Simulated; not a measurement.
**CH4BF2N···H2O: density, localisation and related maps**

Input file:

```
crystal:
  periodic: [false, false, false]
  atoms:
    - { symbol: B, position_ang: [-0.62585, 0.704595, -0.859159] }
    - { symbol: "N", position_ang: [-0.00037, -0.601672, -0.538696] }
    - { symbol: C, position_ang: [-0.432397, -1.467131, 0.556229] }
    - { symbol: F, position_ang: [-0.458533, 1.270209, -2.056041] }
    - { symbol: F, position_ang: [-1.414649, 1.294595, 0.058087] }
    - { symbol: H, position_ang: [1.546492, 0.914214, 0.289769] }
    - { symbol: O, position_ang: [1.621705, 1.889323, 0.311764] }
    - { symbol: H, position_ang: [0.48827, -1.0744, -1.29752] }
    - { symbol: H, position_ang: [0.415868, -2.042476, 0.967132] }
    - { symbol: H, position_ang: [-0.845996, -0.841688, 1.362419] }
    - { symbol: H, position_ang: [-1.220106, -2.18557, 0.25349] }
    - { symbol: H, position_ang: [0.925366, 2.140002, 0.952526] }
basis:
  gaussian: { orbitals: "6-31G*" }
hamiltonian:
  xc: pbe
  dispersion: d4
relax:
  f_tol: 0.03
  max_steps: 50
output:
  orbitals: {}
```

Launched as:

```sh
dft run input.yaml --threads 2 --pin off --max-ram 3072MiB --backend cpu --events-out ev --progress --plain --runs-dir out
```

The fields are those of the run's last geometry, not of the input's.

Theory: RKS PBE-D4/6-31G*.

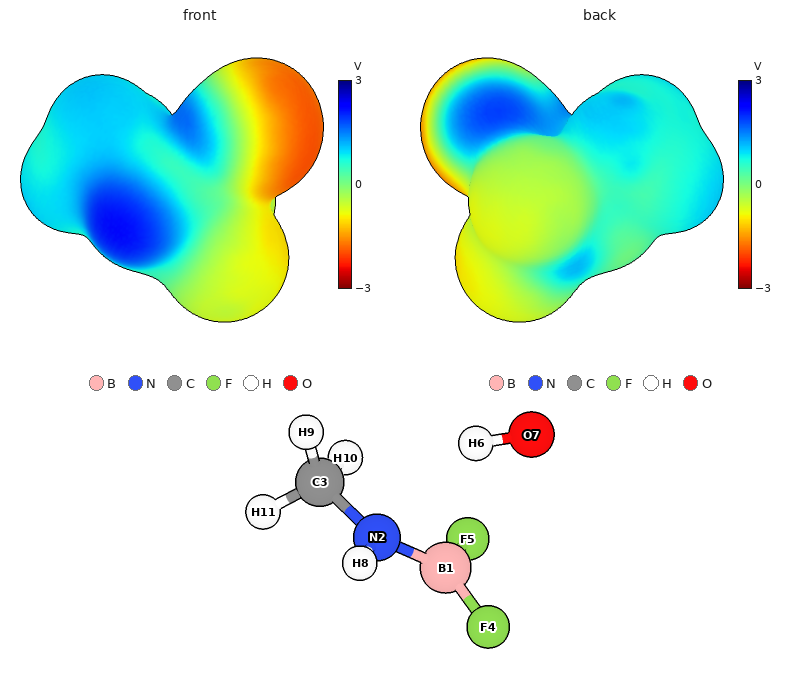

Figure 1. The molecular electrostatic potential painted on the density surface at 0.002 e/bohr³, seen from the front and from behind; red is negative and blue positive. The bare structure is drawn below in the same view.

**Which sites attract a positive test charge, and which a negative one?**

A positive charge is drawn to the negative regions and a negative charge to the positive ones. The most negative region (about −1.9 V) lies over O7, the most positive (about +2.2 V) over H8. O7 is a likely acceptor of a hydrogen bond.

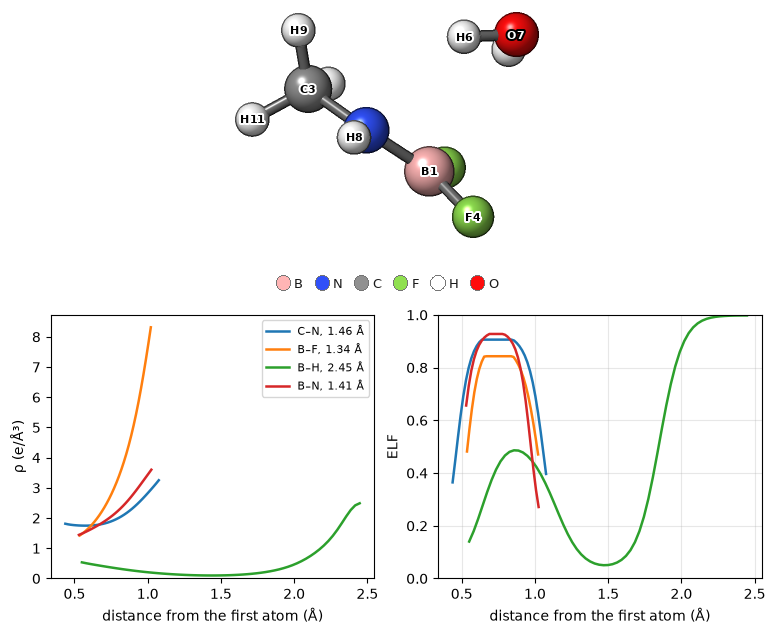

Figure 2. Electron density and ELF along straight lines between neighbouring atoms. The curves leave out the atomic cores. The structure is drawn too.

**What can be read from the curves?**

C–N (1.46 Å): ρ is about 1.9 e/Å³ halfway; the ELF peaks at about 0.90 between the atoms (localised, covalent bonding).
B–F (1.34 Å): the density is about 2.1 e/Å³ at the midpoint; the ELF peaks at about 0.85 between the atoms (a shared but strongly polarised pair).
B1···H6 (2.45 Å): the density falls to about 0.1 e/Å³ on the way; the ELF dips to about 0.05 between them.
B–N (1.41 Å): the density is about 1.9 e/Å³ at the midpoint; the ELF peaks at about 0.95 between the atoms (a short, strongly polar bond).

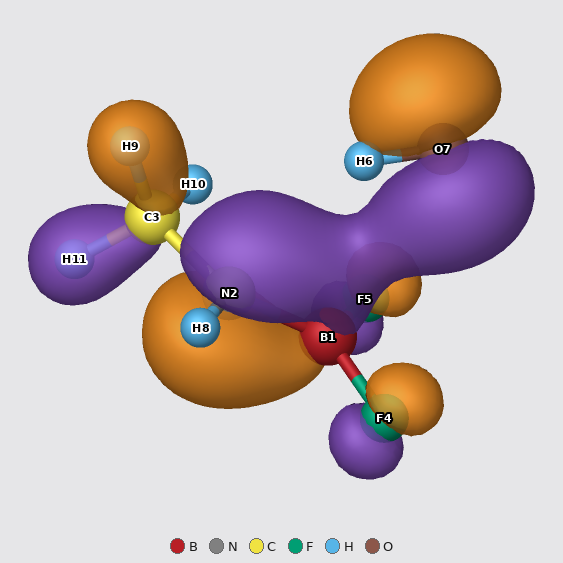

Figure 3. The HOMO−1 at ±0.1 Å⁻³ᐟ² (orange and purple are the two phases), seen at a tilt.

**Describe this orbital and give its energy.**

It lies mainly on O7 (about 45 %), N2 (about 25 %) and B1 (about 5 %). Its energy is −6.46 eV.

Cost: the PBE-D4/6-31G* relaxation behind this (12 atoms in its input) took 28 s of wall time on 2 threads of Intel Xeon Platinum 8259CL (Skylake/Cascade Lake), with a peak memory of 0.2 GiB. The host was shared with other jobs. The program was a development build.
